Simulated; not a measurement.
# GaSb (model cell, started as rocksalt type): phonon inputs changed

Which inputs matter for the phonons of GaSb (model cell, started as rocksalt type), and which break the run?

Program: an electronic-structure code. Level of theory: DFT LDA, scalar-relativistic, plane waves, PAW; PAW set soft_1. Results are calculated unless marked as measured.

The structure was built from a prototype and need not be the compound's stable phase.

### 1. The structure

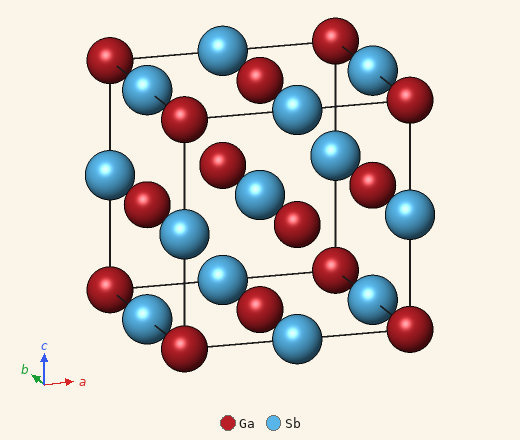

The starting structure, seen slightly off an axis (gallium red, antimony blue). This picture shows the conventional cell, with its axes. Some periodic images of atoms are drawn too.

Coordinates:

```cif
data_structure
_symmetry_space_group_name_H-M 'Fm-3m'
_symmetry_Int_Tables_number 225
_cell_length_a 5.6459
_cell_length_b 5.6459
_cell_length_c 5.6459
_cell_angle_alpha 90.000
_cell_angle_beta 90.000
_cell_angle_gamma 90.000
_cell_volume 179.97
loop_
_atom_site_label
_atom_site_type_symbol
_atom_site_symmetry_multiplicity
_atom_site_Wyckoff_symbol
_atom_site_fract_x
_atom_site_fract_y
_atom_site_fract_z
_atom_site_occupancy
Ga1 Ga 4 a 0.00000 0.00000 0.00000 1
Sb1 Sb 4 b 0.50000 0.00000 0.00000 1
```

### 2. Linear response at the zone centre

The cell comes from relaxations at this level that are not shown. The zone centre comes first: it holds the modes that light can see, as far as symmetry allows. No field response is asked, since the mesh shows no gap.

The input, input.yaml:

```yaml
crystal:
  lattice:
    - [0.0, 2.8229382113, 2.8229382113]
    - [2.8229382113, 0.0, 2.8229382113]
    - [2.8229382113, 2.8229382113, 0.0]
  atoms:
    - { symbol: Ga, position: [0.0, 0.0, 0.0] }
    - { symbol: Sb, position: [0.5, 0.5, 0.5] }
kpoints:
  mp_grid: { grid: [12, 12, 12] }
hamiltonian:
  xc: lda
  pseudopotentials: { kind: paw, paw: { folder: soft_1 }, xc_functional: pbe }
scf:
  occupations: { method: methfessel_paxton, width: 0.2 }
output:
  eigenvalues: true
phonons:
  method: dfpt
```

Run with:

```bash
dft run input.yaml --threads 4 --pin off --max-ram 10240MiB --backend cpu --events-out ev --progress --plain --runs-dir out
```

Numbers of over 12 decimals in the logs are rounded to 6 here.

Output:

```text
Engine: dft, x86_64-unknown-linux-gnu
Pseudopotentials: kind: paw
Pseudopotential: Ga, paw, valence charge 13, recommended cutoff 420 eV (normal), soft_1/Ga.paw
Pseudopotential: Sb, paw, valence charge 15, recommended cutoff 420 eV (normal), soft_1/Sb.paw
Functional definition: SPW92
  exchange = slater_x
  correlation = pw_c
Crystal: 2 atoms, lattice volume = 44.992 Å³
Basis set: ecut = 420 eV, 893 PW (Γ), exchange–correlation on 54×54×54 points (8 copies of the dense FFT grid, shifted against one another)
Bands: 18, of which v1, the nominal top of the filled ones, is band 14 counted from 1 (13 counted from 0)
Symmetry: 48 space group operations
k-points: 163 of 1728 (irreducible under 8 space group operations, time reversal used)
Non-local potential: Ga, projectors of the file, l = 0: 2, l = 1: 2, l = 2: 3, l = 3: 1
Non-local potential: Sb, projectors of the file, l = 0: 2, l = 1: 2, l = 2: 2, l = 3: 1
PAW form: soft (Blöchl's): semilocal exchange-correlation on the pseudo side does not see the compensation charge
PAW frozen core: Ga, regenerated for the run's functional, and the local potential with it (the file was generated under x = pbe(κ = 0.804, μ = 0.219515), c = pbe(β = 0.066725))
PAW frozen core: Sb, regenerated for the run's functional, and the local potential with it (the file was generated under x = pbe(κ = 0.804, μ = 0.219515), c = pbe(β = 0.066725))
PAW one-centre angular grid: Ga, 590 points (default); XC on 64 Gauss nodes
PAW one-centre angular grid: Sb, 590 points (default); XC on 64 Gauss nodes
Initial density: superposition of atomic densities (chi_scale 0.1, normalization cell, long waves kept (reshape's long-wave potential 0.00 eV rms))
Initial wavefunctions: pseudopotential atomic-orbital guess
Functional: x = slater, c = lda
SCF iter   1: F=—  HF=-10042.864884 eV  |F-HF|=—  |Δ(HF+E_count)|=         —  Δρ=2.36e-2  dr2=1.89e-1  ethr=3.10e-3  ⟨swp⟩=5.3  Hψ=14229  notcnv=0
preconditioner: auto → Kerker (q_TF=auto, 2.521 Å⁻¹)  [metal: Δε(μ)=0.027 eV  Ē_g=21.228 eV  σ=0.200 eV  W_gap=0.12  n_scr=14 (ndim 8)  ℏωp=29.3 eV  f_vac=0.000  D(μ)=1.36/eV (n_scr^D=14)]
SCF iter   2: F=—  HF=-10042.825921 eV  |F-HF|=—  |Δ(HF+E_count)|=   3.90e-2  S|Δr|=    0.00e0  Δρ=1.43e-2  dr2=6.58e-2  ethr=6.77e-4  ⟨swp⟩=2.3  Hψ=5893  notcnv=0
SCF iter   3: F=—  HF=-10042.810338 eV  |F-HF|=—  |Δ(HF+E_count)|=   1.56e-2  S|Δr|=    0.00e0  Δρ=2.32e-3  dr2=2.81e-3  ethr=2.35e-4  ⟨swp⟩=2.3  Hψ=3935  notcnv=0
SCF iter   4: F=—  HF=-10042.810218 eV  |F-HF|=—  |Δ(HF+E_count)|=   1.20e-4  S|Δr|=    0.00e0  Δρ=7.29e-4  dr2=2.83e-4  ethr=1.00e-5  ⟨swp⟩=2.1  Hψ=4837  notcnv=0
SCF iter   5: F=—  HF=-10042.810368 eV  |F-HF|=—  |Δ(HF+E_count)|=   1.50e-4  S|Δr|=    0.00e0  Δρ=6.42e-4  dr2=1.16e-4  ethr=1.01e-6  ⟨swp⟩=2.0  Hψ=4420  notcnv=0
SCF iter   6: F=—  HF=-10042.810232 eV  |F-HF|=—  |Δ(HF+E_count)|=   1.35e-4  S|Δr|=    0.00e0  Δρ=1.56e-4  dr2=8.30e-6  ethr=4.13e-7  ⟨swp⟩=2.0  Hψ=4234  notcnv=0
SCF iter   7: F=—  HF=-10042.810238 eV  |F-HF|=—  |Δ(HF+E_count)|=   6.05e-6  S|Δr|=    0.00e0  Δρ=5.11e-5  dr2=1.79e-6  ethr=2.96e-8  ⟨swp⟩=2.0  Hψ=5038  notcnv=0
SCF iter   8: F=—  HF=-10042.810240 eV  |F-HF|=—  |Δ(HF+E_count)|=   1.69e-6  S|Δr|=    0.00e0  Δρ=7.99e-6  dr2=3.26e-8  ethr=6.39e-9  ⟨swp⟩=2.0  Hψ=5227  notcnv=0
SCF iter   9: F=—  HF=-10042.810240 eV  |F-HF|=—  |Δ(HF+E_count)|=   3.27e-9  S|Δr|=    0.00e0  Δρ=1.63e-6  dr2=1.80e-9  ethr=1.16e-10  ⟨swp⟩=2.0  Hψ=5241  notcnv=0
SCF iter  10: F=—  HF=-10042.810240 eV  |F-HF|=—  |Δ(HF+E_count)|=  4.73e-10  S|Δr|=    0.00e0  Δρ=3.14e-7  dr2=3.15e-11  ethr=6.43e-12  ⟨swp⟩=2.0  Hψ=4422  notcnv=0
SCF iter  11: F=-10042.810240 eV  HF=-10042.810240 eV  |F-HF|=3.64e-12  |Δ(HF+E_count)|=  7.28e-12  S|Δr|=    0.00e0  Δρ=3.75e-8  dr2=4.26e-13  ethr=1.00e-12  ⟨swp⟩=6.0  Hψ=13423  notcnv=0
SCF 1 converged in 11 iterations: F = -10042.810240 eV  dr2 = 4.26e-13
  greatest PAW one-centre occupation: 0.996 electrons in one spin orbital (limit 2), on the Sb atom at site 1 (counted from 0), in its partial waves of l = 2
DFPT response loops at Γ: preconditioner auto → Kerker (q_TF=auto, 2.521 Å⁻¹) (partly filled bands, converged f_vac=0.000); β = 1.00, the filter's whole step (`scf.mixing.beta` (0.50) is not read by the response loops under this deck's `scf.mixing.preconditioner`; to damp them name `kerker` or `kerker_dos`, under which they read `scf.mixing.beta`, and type it under 1.00, their step now; both keys bind the ground state too); Broyden in place of MSR1
SCF converged after 11 iterations
Stability not checked: this state was not tested for a lower state beside it, because cold or Methfessel-Paxton smearing, or corrected tetrahedra, fill the levels in a way that the test cannot read (fill_not_monotonic; see scf.lower_state_search)
Free energy (F): -10042.810240 eV
Harris-Foulkes:  -10042.810240 eV  (|F-HF|=3.64e-12)
Internal energy: -10042.809418 eV  (E = F + TS)
E sigma→0 (E₀):  -10042.810035 eV
Entropy (-TS):   -0.000822 eV (-0.411 meV/atom)
Fermi energy:    10.667603 eV
--- Per-component energies (eV) ---
  E_band       = -179.044199
  E_kinetic    = 277.513500
  E_local      = -2769.835869  (includes V_loc(G=0)·N_el)
  E_nonlocal   = 300.012279
  E_hartree    = 1462.579686
  E_xc         = -162.899968
  E_vxc        = -149.241176  (∫ρ·V_xc dr)
  E_paw        = -6306.865360  (= ΣΔE_a)
  E_vpaw       = -762.652219  (= ΣTr[D̂ρ^β])
  E_aug_tail   = -0.000060  (compensation charges beyond the density's cutoff)
  E_ewald      = -2845.600917
  E_core_change = 2.287292  (= ΣΔE_core)
  E_smearing   = -0.000822  (= −TS)
  E_closure    = -0.000000  (closes the sum)
  Σ components = -10042.810240   (vs F -10042.810240, Δ=0.00e0)
--- Band table (eV; the first three rows and the last of 163) ---
  k-point 0: bands = [... 10 lower, -1.7380, 10.7897, 10.7897, 10.7897, 10.8681, 17.0486, 17.0486, 17.0486]
  k-point 1: bands = [... 10 lower, -1.6446, 9.3150, 10.7856, 10.7856, 12.0806, 16.5070, 16.5070, 16.6517]
  k-point 2: bands = [... 10 lower, -1.3657, 7.7154, 10.7885, 10.7885, 12.8535, 15.5076, 15.5076, 15.9656]
  k-point 162: bands = [... 10 lower, 1.9221, 4.5904, 6.2963, 6.2963, 12.9697, 14.0757, 17.5482, 17.5482]
--- Phonons (Γ-DFPT): 2 representative perturbations + reference, on 163 of 1728 k-points (Σ response iterations 6) ---
  k mesh reduced under 8 symmetry operations, with k and −k counted as one. Each operation leaves every solved perturbation unchanged. A smaller set is not used because it would not reduce the number of displacements times k-points to solve
  ASR residual: 4.778e-5 → 0.000e0 eV/Å²; symmetrization residual: 2.159e-5 eV/Å²
  ASR residual per site (eV/Å²): 4.78e-5 2.61e-5
  Γ frequencies (cm⁻¹): 0.00 0.00 0.00 121.49 121.49 121.49
  non-analytic LO–TO correction: not included (Born effective charges unavailable; polar crystals: no LO–TO splitting at Γ)
```

It took 7.5 s on 4 threads of Intel Xeon Platinum 8375C at 2.90GHz (Ice Lake), shared host; peak memory 0.92 GiB.

Reading the cycles: dr2 is the Hartree energy of the density residual (eV), the measure of convergence; HF is the Harris–Foulkes estimate of the energy, which meets the free energy F at convergence.

This step gave:

* volume per atom: 22.50 Å³
* gap on the k-mesh: 0 eV
* sum-rule residual before enforcement: 4.78e-5 eV/Å²
* point group: m-3m
* highest optical mode at the zone centre (no LO-TO term): 121.5 cm⁻¹
* lowest optical zone-centre mode: 121.5 cm⁻¹

Patterns of degenerate modes are one choice out of their space. Modes at Γ, with each element's share of the kinetic energy:

| mode | frequency (cm⁻¹) | symmetry | Ga % | Sb % |
| --- | --- | --- | --- | --- |
| 1 | 0.0 | acoustic | 36 | 64 |
| 2 | 0.0 | acoustic | 36 | 64 |
| 3 | 0.0 | acoustic | 36 | 64 |
| 4 | 121.5 | T1u | 64 | 36 |
| 5 | 121.5 | T1u | 64 | 36 |
| 6 | 121.5 | T1u | 64 | 36 |

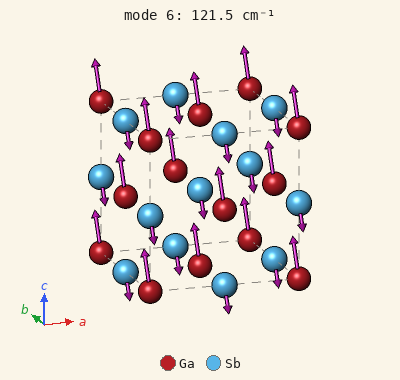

Displacement patterns of mode 6 at Γ; arrows are exaggerated. Some periodic images of atoms are drawn too.

Before it was imposed, the acoustic sum rule was missed by 4.8e-5 eV/Å². Small misses are needed for a sound result but don't prove that mesh and cutoff are converged. The lowest optical mode is real, 121 cm⁻¹.

### 3. Response at finite wavevector

Stability and thermal properties need the whole zone. Linear response on a 4×4×4 q mesh gives force constants as far as a supercell of that size would.

Edit input.yaml of step 2 so:

```diff
@@ -19 +19,8 @@
   method: dfpt
+  qmesh: [4, 4, 4]
+  temperatures: { t_max: 1000, t_step: 50 }
+  qpath:
+    path:
+      - [[0.0, 0.0, 0.0], [0.5, 0.0, 0.5], [0.625, 0.25, 0.625]]
+      - [[0.375, 0.375, 0.75], [0.0, 0.0, 0.0], [0.5, 0.5, 0.5], [0.5, 0.25, 0.75], [0.5, 0.0, 0.5]]
+    npoints: 10
```

Output:

```text
[...]
Crystal: 2 atoms, lattice volume = 44.992 Å³
Basis set: ecut = 420 eV, 893 PW (Γ), exchange–correlation on 54×54×54 points (8 copies of the dense FFT grid, shifted against one another)
Bands: 18, of which v1, the nominal top of the filled ones, is band 14 counted from 1 (13 counted from 0)
Symmetry: 48 space group operations
k-points: 72 of 1728
[...]
SCF iter   1: F=—  HF=-10042.864805 eV  |F-HF|=—  |Δ(HF+E_count)|=         —  Δρ=2.36e-2  dr2=1.89e-1  ethr=3.10e-3  ⟨swp⟩=5.2  Hψ=6318  notcnv=0
[...]
SCF iter  11: F=-10042.810240 eV  HF=-10042.810240 eV  |F-HF|=1.82e-12  |Δ(HF+E_count)|=  9.09e-12  S|Δr|=    0.00e0  Δρ=3.63e-8  dr2=4.04e-13  ethr=1.00e-12  ⟨swp⟩=6.0  Hψ=5867  notcnv=0
SCF 1 converged in 11 iterations: F = -10042.810240 eV  dr2 = 4.04e-13
[...]
iter 1 solved again at ethr=2.14e-7 eV; its pass at ethr=3.10e-3 eV (dr2=5.99e-5 eV) is discarded
SCF iter   1: F=—  HF=-10042.810238 eV  |F-HF|=—  |Δ(HF+E_count)|=         —  Δρ=7.69e-7  dr2=2.47e-10  ethr=2.14e-7  ⟨swp⟩=3.2  Hψ=10008  notcnv=0
eigensolver tolerance schedule: the retry pair's looser diagonalisation over-reported the residual by 242242.63 of it (diagonalisation noise at an unbounded share of the residual, at the tolerance the schedule requests for it); recorded, not acted on — ethr = c·dr2/N_el stays at c = 1.0e-1
[...]
SCF iter   2: F=—  HF=-10042.810240 eV  |F-HF|=—  |Δ(HF+E_count)|=   1.90e-6  S|Δr|=    0.00e0  Δρ=3.82e-7  dr2=3.88e-11  ethr=1.00e-12  ⟨swp⟩=4.1  Hψ=3852  notcnv=0
[...]
SCF iter   4: F=-10042.810240 eV  HF=-10042.810240 eV  |F-HF|=7.28e-12  |Δ(HF+E_count)|=  1.82e-12  S|Δr|=    0.00e0  Δρ=1.59e-7  dr2=9.72e-12  ethr=1.00e-12  ⟨swp⟩=2.0  Hψ=2582  notcnv=0
SCF 2 converged in 4 iterations: F = -10042.810240 eV  dr2 = 9.72e-12
phonons: the bands overlap, so this run is a metal and interpolates without the dipole-dipole term. If the crystal is really an insulator or semiconductor, its LO-TO splitting is missing
NSCF: frozen V_eff on 72 k-points
[...]
DFPT response loops at q = (0, 0, 0) (fractional): preconditioner auto → Kerker (q_TF=auto, 2.521 Å⁻¹) (partly filled bands, converged f_vac=0.000); β = 1.00, the filter's whole step (`scf.mixing.beta` (0.50) is not read by the response loops under this deck's `scf.mixing.preconditioner`; to damp them name `kerker` or `kerker_dos`, under which they read `scf.mixing.beta`, and type it under 1.00, their step now; both keys bind the ground state too); Broyden in place of MSR1
[...]
SCF converged after 11 iterations
[...]
Free energy (F): -10042.810240 eV
[...]
Internal energy: -10042.809418 eV  (E = F + TS)
E sigma→0 (E₀):  -10042.810035 eV
Entropy (-TS):   -0.000822 eV (-0.411 meV/atom)
Fermi energy:    10.667603 eV
[...]
--- Band table (eV; the first three rows and the last of 72) ---
  k-point 0: bands = [... 10 lower, -1.7380, 10.7897, 10.7897, 10.7897, 10.8681, 17.0486, 17.0486, 17.0486]
  k-point 1: bands = [... 10 lower, -1.6446, 9.3150, 10.7856, 10.7856, 12.0806, 16.5070, 16.5070, 16.6517]
  k-point 2: bands = [... 10 lower, -1.3657, 7.7154, 10.7885, 10.7885, 12.8535, 15.5076, 15.5076, 15.9656]
  k-point 71: bands = [... 10 lower, 1.9221, 4.5904, 6.2963, 6.2963, 12.9697, 14.0757, 17.5482, 17.5482]
--- Phonons (Γ-DFPT): 2 representative perturbations + reference (Σ response iterations 6) ---
  ASR residual: 4.796e-5 → 0.000e0 eV/Å²; symmetrization residual: 2.289e-5 eV/Å²
  ASR residual per site (eV/Å²): 4.80e-5 2.87e-5
  Γ frequencies (cm⁻¹): 0.00 0.00 0.00 121.49 121.49 121.49
--- Phonons (arbitrary-q DFPT): 8 irreducible q on the 4×4×4 mesh ---
  q = [0.0000, 0.0000, 0.0000] (star 1, of the zone-centre solve; hermiticity 1.90e-5, symmetrization 6.32e-12): -0.00 0.00 0.00 121.49 121.49 121.49
  q = [0.0000, 0.0000, 0.2500] (star 8, 2 solved perturbations on 936 of 1728 k-point pairs; hermiticity 1.08e-5, symmetrization 6.97e-12): 41.55 41.55 82.37 99.86 99.86 115.60
[...]
q = [0.0000, 0.2500, 0.2500] (star 6, 4 solved perturbations in 1608 linear systems a pass and spin channel, the states on 510 of 1728 k-point pairs; hermiticity 8.41e-6, symmetrization 7.73e-13): 18.05 18.05 82.89 125.14 131.66 131.66
[...]
sum rule: each row above includes the acoustic sum rule's correction from the zone centre's row sums; it moved no ω² by more than (0.43 cm⁻¹)²
  mesh force constants: q→R imaginary residual 7.01e-18; ASR residual 4.796e-5 → 0.000e0 eV/Å²; symmetrization residual 4.885e-15 eV/Å²
  interpolated dispersion: 62 rows × 6 modes
  density of states and harmonic sums: on the 20×20×20 q-mesh, interpolated from the force constants of a 4×4×4 supercell (no non-analytic term)
  largest difference from the sums on the solved wave vectors: F 7.92e-3 eV, S 1.15e-5 and C_V 3.62e-6 eV/K
  zero-point energy: 0.035361 eV/cell   skipped modes (ω ≤ 0): 8, of them read as no rigid motion or as one in doubt: 5 (4.500e-3 modes/cell left out, lowest -10.35 cm⁻¹)   left out of the sums: 8.12e-4 of the cell's modes: C_V's classical limit lies that fraction below 3 k_B per atom; for a crystal, a wire or a layer, F and S can be off by more, and a phonons.interpolated_qmesh denser along its periods is the remedy for the sampling
```

Run time: 3.4 min. Hardware: 4 threads; peak memory 3.7 GiB; 13 min of CPU time.

This step gave:

```
sum-rule residual before enforcement                    : 4.80e-5 eV/Å²
lowest frequency on the path                            : -10.35 cm⁻¹
highest frequency on the path or at a solved wavevector : 152.4 cm⁻¹
lowest mode on the q mesh (acoustic modes at Γ apart)   : 13.79 cm⁻¹
```

Frequencies (cm⁻¹) solved at each irreducible wavevector; negative means imaginary. Frequencies by wavevector, by row:

| q in reciprocal lattice units | star | mode 1 | mode 2 | mode 3 | mode 4 | mode 5 | mode 6 |
| --- | --- | --- | --- | --- | --- | --- | --- |
| 0 0 0 | 1 | 0 | 0 | 0 | 121.5 | 121.5 | 121.5 |
| 0 0 0.25 | 8 | 41.5 | 41.5 | 82.4 | 99.9 | 99.9 | 115.6 |
| 0 0 -0.5 | 4 | 77.4 | 77.4 | 109.7 | 113.7 | 113.7 | 138.9 |
| 0 0.25 0.25 | 6 | 18.1 | 18.1 | 82.9 | 125.1 | 131.7 | 131.7 |
| 0 0.25 -0.5 | 24 | 51.8 | 76.2 | 76.7 | 124 | 131.2 | 146 |
| 0 0.25 -0.25 | 12 | 44.9 | 58.1 | 101.1 | 116.8 | 129.8 | 130.1 |
| 0 -0.5 -0.5 | 3 | 13.8 | 13.8 | 52 | 141.2 | 141.2 | 148.2 |
| 0.25 -0.5 -0.25 | 6 | 47.9 | 47.9 | 94.7 | 125.9 | 139.1 | 139.1 |

Symmetry leaves 8 wavevectors to solve. The lowest mode among them, the acoustic zeros apart, lies at q = (0, -0.5, -0.5) and is real, 13.8 cm⁻¹. Between them the interpolated path dips to 10i cm⁻¹.

### 4. Test: SCF threshold 1e-05 eV

The change under test: SCF threshold 1e-05 eV. Left out, the threshold of a response run is 1e-10 eV or tighter, since second derivatives need a tighter ground state than energies do; the typed value is looser. Against the base run the input also has a 2×2×2 q mesh and a cap on SCF iterations.

Edit input.yaml of step 3 so:

```diff
@@ -15,2 +15,4 @@
   occupations: { method: methfessel_paxton, width: 0.2 }
+  max_iter: 50
+  convergence: { dr2_threshold: 1.0e-05 }
 output:
@@ -19,3 +21,3 @@
   method: dfpt
-  qmesh: [4, 4, 4]
+  qmesh: [2, 2, 2]
   temperatures: { t_max: 1000, t_step: 50 }
```

Output:

```text
[...]
Crystal: 2 atoms, lattice volume = 44.992 Å³
Basis set: ecut = 420 eV, 893 PW (Γ), exchange–correlation on 54×54×54 points (8 copies of the dense FFT grid, shifted against one another)
Bands: 18, of which v1, the nominal top of the filled ones, is band 14 counted from 1 (13 counted from 0)
Symmetry: 48 space group operations
k-points: 72 of 1728
[...]
SCF iter   1: F=—  HF=-10042.864805 eV  |F-HF|=—  |Δ(HF+E_count)|=         —  Δρ=2.36e-2  dr2=1.89e-1  ethr=3.10e-3  ⟨swp⟩=5.2  Hψ=6318  notcnv=0
[...]
SCF iter   7: F=-10042.810239 eV  HF=-10042.810241 eV  |F-HF|=1.34e-6  |Δ(HF+E_count)|=   7.57e-6  S|Δr|=    0.00e0  Δρ=5.03e-5  dr2=1.71e-6  ethr=2.88e-8  ⟨swp⟩=11.5  Hψ=12266  notcnv=0
SCF 1 converged in 7 iterations: F = -10042.810239 eV  dr2 = 1.71e-6
[...]
SCF iter   2: F=-10042.810240 eV  HF=-10042.810240 eV  |F-HF|=3.34e-7  |Δ(HF+E_count)|=   4.19e-7  S|Δr|=    0.00e0  Δρ=3.08e-5  dr2=6.36e-7  ethr=6.12e-9  ⟨swp⟩=4.4  Hψ=4252  notcnv=0
SCF 2 converged in 2 iterations: F = -10042.810240 eV  dr2 = 6.36e-7
[...]
SCF converged after 7 iterations
[...]
Free energy (F): -10042.810239 eV
[...]
Internal energy: -10042.809420 eV  (E = F + TS)
E sigma→0 (E₀):  -10042.810035 eV
Entropy (-TS):   -0.000820 eV (-0.410 meV/atom)
Fermi energy:    10.667123 eV
[...]
--- Band table (eV; the first three rows and the last of 72) ---
  k-point 0: bands = [... 10 lower, -1.7384, 10.7891, 10.7891, 10.7891, 10.8676, 17.0483, 17.0483, 17.0483]
  k-point 1: bands = [... 10 lower, -1.6449, 9.3145, 10.7850, 10.7850, 12.0801, 16.5067, 16.5067, 16.6514]
  k-point 2: bands = [... 10 lower, -1.3660, 7.7149, 10.7880, 10.7880, 12.8531, 15.5074, 15.5074, 15.9653]
  k-point 71: bands = [... 10 lower, 1.9214, 4.5903, 6.2960, 6.2960, 12.9691, 14.0755, 17.5481, 17.5481]
[...]
ASR residual: 3.700e-2 → 0.000e0 eV/Å²; symmetrization residual: 2.363e-7 eV/Å²
  ASR residual per site (eV/Å²): 3.67e-3 3.70e-2
  Γ frequencies (cm⁻¹): 0.00 0.00 0.00 121.49 121.49 121.49
--- Phonons (arbitrary-q DFPT): 3 irreducible q on the 2×2×2 mesh ---
[...]
interpolated dispersion: 62 rows × 6 modes
[...]
zero-point energy: 0.035703 eV/cell   skipped modes (ω ≤ 0): 3   left out of the sums: 6.25e-5 of the cell's modes: C_V's classical limit lies that fraction below 3 k_B per atom; for a crystal, a wire or a layer, F and S can be off by more, and a phonons.interpolated_qmesh denser along its periods is the remedy for the sampling
```

Run time: 35 s. Hardware: 4 threads; peak memory 1.5 GiB; 2.2 min of CPU time.

Numbers from this step:

* sum-rule residual before enforcement: 0.03700 eV/Å²
* lowest frequency on the path: 0 cm⁻¹
* highest frequency on the path or at a solved wavevector: 148.2 cm⁻¹
* mean frequency: 96 cm⁻¹
* Debye temperature (second moment): 193 K
* logarithmic mean frequency: 85.8 cm⁻¹
* zero-point energy per atom: 17.85 meV
* heat capacity at 300 K: 24.44 J/(mol atoms K)
* vibrational entropy at 300 K: 47.34 J/(mol atoms K)

Frequencies (cm⁻¹) solved at each irreducible wavevector; negative means imaginary. Frequencies by wavevector, by row:

| q in reciprocal lattice units | star | mode 1 | mode 2 | mode 3 | mode 4 | mode 5 | mode 6 |
| --- | --- | --- | --- | --- | --- | --- | --- |
| 0 0 0 | 1 | 0 | 0 | 0 | 121.5 | 121.5 | 121.5 |
| 0 0 -0.5 | 4 | 77.4 | 77.4 | 109.7 | 113.7 | 113.7 | 138.9 |
| 0 -0.5 -0.5 | 3 | 13.8 | 13.8 | 52 | 141.2 | 141.2 | 148.2 |

Patterns of degenerate modes are one choice out of their space. The modes at Γ (shares of kinetic energy by element, %):

(Unchanged from step 2.)

With SCF threshold 1e-05 eV the modes at Γ move by less than 0.1 cm⁻¹.

(Continued in part 2 of 2.)

[Logs are printed without paths, hosts, clocks, repeated set-up lines and the standing remarks that a program may print on its own settings, such as how far it seeks lower states.]

[Hosts, paths, dates, database ids (printed as entryN), source tags and the programs' standing remarks are cut or masked in the printed files.]
